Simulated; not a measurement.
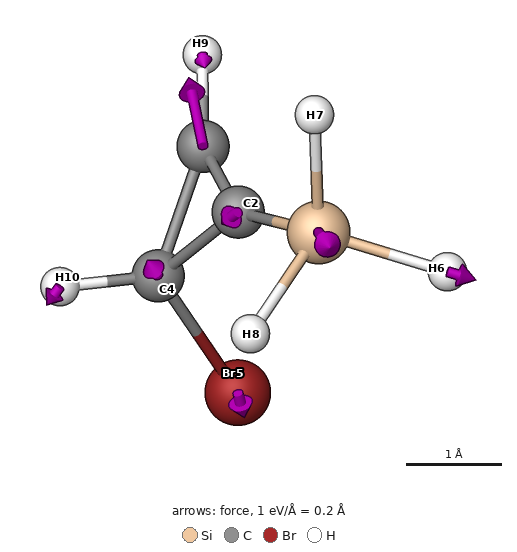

Starting geometry of C$_{3}$H$_{5}$BrSi (coarse preliminary run) with the computed forces as purple arrows. The picture is a ball-and-stick view, seen from a free direction.

The start comes from a force field.

The calculation used RKS PBE-D4/def2-SVP. (force threshold 0.03 eV/Å; at most 200 steps)

What follows when this structure is relaxed?

Answer. It isn't relaxed: the largest force vector, on the Si atom, is 5.28 eV/Å. The final displacements have little in common with the starting forces (cosine between the two patterns 0.18). Over 11 accepted moves (12 points after the start) the energy falls by 21.2 kcal/mol. Largest force component: 4.9 eV/Å at the start, 0.02 eV/Å at the end. The line search rejected the trial step at point 5 of the run, counted from 0. The forces were under the threshold at step 7 (counted from 0), but the run went on from there. The largest moves after the best rigid fit, 0.55 Å, are those of H atoms. By element the largest moves are H 0.55 Å, Br 0.36 Å, C 0.20 Å, Si 0.17 Å. Among the contacts that change: C–Si 1.677 → 1.861 Å, Br–C 1.856 → 1.988 Å, H–Si 1.424 → 1.502 Å, C–C 1.271 → 1.327 Å. Among the angles between lasting bonds that change: Br–C–H 122.2° → 107.2°, C–C–H 112.3° → 123.9°, C–C–H 113.6° → 125.0°. Among other motions, torsion angles change about C–Si by about 30°. Cost: 16 s on 4 threads of Arm Neoverse V2 (shared host).
